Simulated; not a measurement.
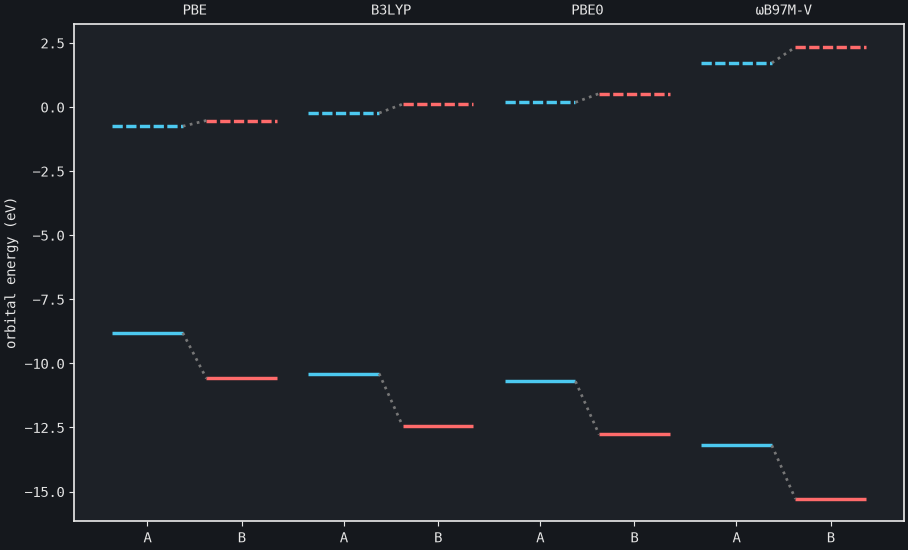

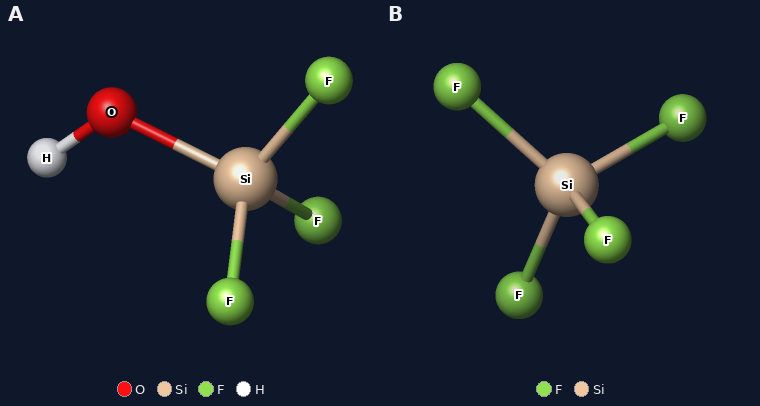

One change: A, SiHOF₃ (SMILES O[Si](F)(F)F), becomes B, SiF₄ (SMILES F[Si](F)(F)F). OH on Si is replaced by F. HOMO (solid) and LUMO (dashed) computed in def2-TZVPP at PBE0-D4/def2-TZVP geometries, both minima by their frequencies, gas phase. Empty levels above zero depend strongly on the basis.

### What does the change do to HOMO and LUMO?

PBE: the HOMO falls by 1.78 eV, the LUMO rises by 0.22 eV, and the separation goes from 8.06 to 10.06 eV. B3LYP: the HOMO falls by 2.05 eV, the LUMO rises by 0.35 eV, and the separation goes from 10.17 to 12.56 eV. PBE0: the HOMO falls by 2.07 eV, the LUMO rises by 0.34 eV, and the separation goes from 10.88 to 13.30 eV. ωB97M-V: the HOMO falls by 2.09 eV, the LUMO rises by 0.62 eV, and the separation goes from 14.92 to 17.62 eV.

### Do the functionals agree on the effect?

They agree on the direction for both levels; the HOMO shift lies between −2.09 and −1.78 eV and the LUMO shift between 0.22 and 0.62 eV, while the separations themselves differ by up to 7.6 eV between functionals.
